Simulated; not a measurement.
**What a change does: single-point calculation on C2H10B2**

System: C2H10B2 (diborane 1,1-di Me).
Method of the first run: RKS PBE0-D4/def2-TZVP.

The geometry comes from this level: PBE0-D4/def2-SVP. Text and figures count atoms from 1; the logs count them from 0 in places.

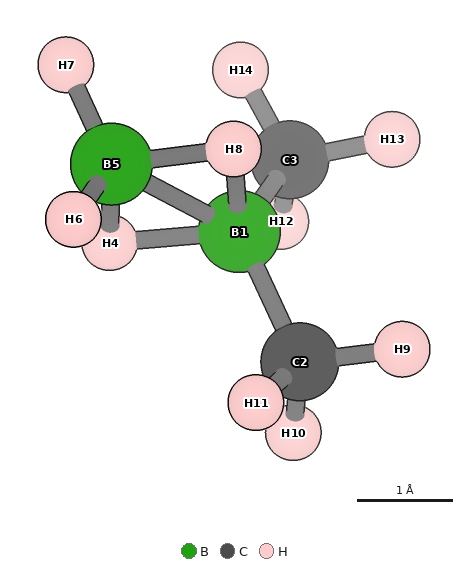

**Figure 1.** The input geometry (ball-and-stick view, seen at a tilt; atoms are numbered from 1 in the order of the input).

## Input file, the first run
```yaml
crystal:
  periodic: [false, false, false]
  atoms:
    - {symbol: B, position_ang: [0.019768, -0.014021, 0.059266]}
    - {symbol: C, position_ang: [-0.848722, 0.450486, 1.297169]}
    - {symbol: C, position_ang: [1.369031, -0.815402, 0.258576]}
    - {symbol: H, position_ang: [-0.775432, -0.661209, -0.852702]}
    - {symbol: B, position_ang: [-0.534756, 0.374928, -1.598795]}
    - {symbol: H, position_ang: [-1.564601, 0.984948, -1.744303]}
    - {symbol: H, position_ang: [0.132209, 0.019482, -2.538316]}
    - {symbol: H, position_ang: [0.226839, 1.045660, -0.787503]}
    - {symbol: H, position_ang: [-0.250299, 1.103685, 1.954305]}
    - {symbol: H, position_ang: [-1.130697, -0.421414, 1.910895]}
    - {symbol: H, position_ang: [-1.767793, 0.989442, 1.025996]}
    - {symbol: H, position_ang: [1.174730, -1.750730, 0.809926]}
    - {symbol: H, position_ang: [2.066539, -0.233474, 0.884067]}
    - {symbol: H, position_ang: [1.883194, -1.072381, -0.678600]}
basis:
  gaussian: {orbitals: def2-TZVP, initial_orbitals: start.molden}
hamiltonian: {xc: pbe0, dispersion: d4}
scf: {omitted_lower_state_checks: [starts]}
output: {orbitals: {seedname: orbitals}}
```

Command:
```bash
dft run in.yaml --threads 4 --pin off --events-out ev --progress --plain --max-ram 3916MiB
```

Hardware: 4 threads of Arm Neoverse V2, 23 GiB of memory available, shared host.

## Output (the first run)
```
Functional definition: PBE0
  parameter a = 0.25
  parameter kappa = 0.804
  parameter beta = 0.06672455060314922
  exchange = (1 - a)*pbe_x(kappa = kappa, mu = beta*pi^2/3) + a*exact_x
  correlation = pbe_c(beta = beta)
these checks for a lower state are left out or cut short: starts
1138 factors; their error is unknown
mean field evaluation 1: about -3584.6425 eV, gradient 7.8e1 eV
mean field evaluation 2: about -3586.3633 eV, gradient 1.6e0 eV
mean field evaluation 4: about -3586.3585 eV, gradient 3.7e-1 eV
mean field evaluation 8: about -3586.3588 eV, gradient 9.6e-6 eV
mean field -3586.35876243 eV, -131.7962535980 hartree, gradient 9.6e-6 eV, S^2 0.000000; 0 other end points of the search recorded, 0 dependent functions left out
reference -3586.35879786 eV, -131.7962549000 hartree; 16, 16 occupied and 168, 168 virtual orbitals, 1138 factors
Total energy: -3586.54545509 eV, -131.8031144266 hartree
Checks for a lower state left out: starts
```

The input of the second run differs as follows (lines with − go, lines with + come):
```diff
-hamiltonian: {xc: pbe0, dispersion: d4}
+hamiltonian: {xc: {name: revPBE}, dispersion: d4}
```

How does the second run compare with the first run?

The total energies belong to different models, so their difference says nothing on which is more stable or more accurate. The HOMO goes from −8.86 to −7.44 eV. The LUMO goes from −0.34 to −1.24 eV.

## Output (the second run)
```
Functional definition: revPBE
  parameter kappa = 1.245
  parameter beta = 0.06672455060314922
  exchange = pbe_x(kappa = kappa, mu = beta*pi^2/3)
  correlation = pbe_c(beta = beta)
these checks for a lower state are left out or cut short: starts
1138 factors; their error is unknown
mean field evaluation 1: about -3590.0344 eV, gradient 7.8e0 eV
mean field evaluation 2: about -3590.0919 eV, gradient 6.2e-2 eV
mean field evaluation 4: about -3590.0680 eV, gradient 2.5e-4 eV
mean field -3590.06799842 eV, -131.9325655063 hartree, gradient 2.4e-5 eV, S^2 0.000000; 0 other end points of the search recorded, 0 dependent functions left out
reference -3590.06805928 eV, -131.9325677429 hartree; 16, 16 occupied and 168, 168 virtual orbitals, 1138 factors
Total energy: -3590.82087171 eV, -131.9602330895 hartree
Checks for a lower state left out: starts
```

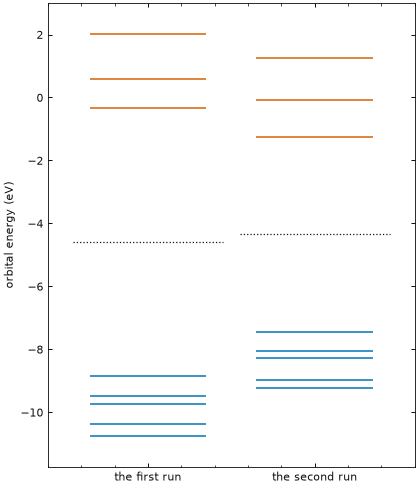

**Figure 2.** The five highest filled and three lowest empty orbital energies of the two runs; the dotted lines part filled from empty levels. The HOMO–LUMO gap is 8.52 eV in the first run and 6.20 eV in the second run.

## The two runs side by side

```tsv
quantity	the first run	the second run
outcome	converged	converged
total energy (hartree)	−131.803114	−131.960233
HOMO (eV)	−8.86	−7.44
LUMO (eV)	−0.34	−1.24
basis functions	184	184
wall time (shared host)	1.2 s	1.1 s
```
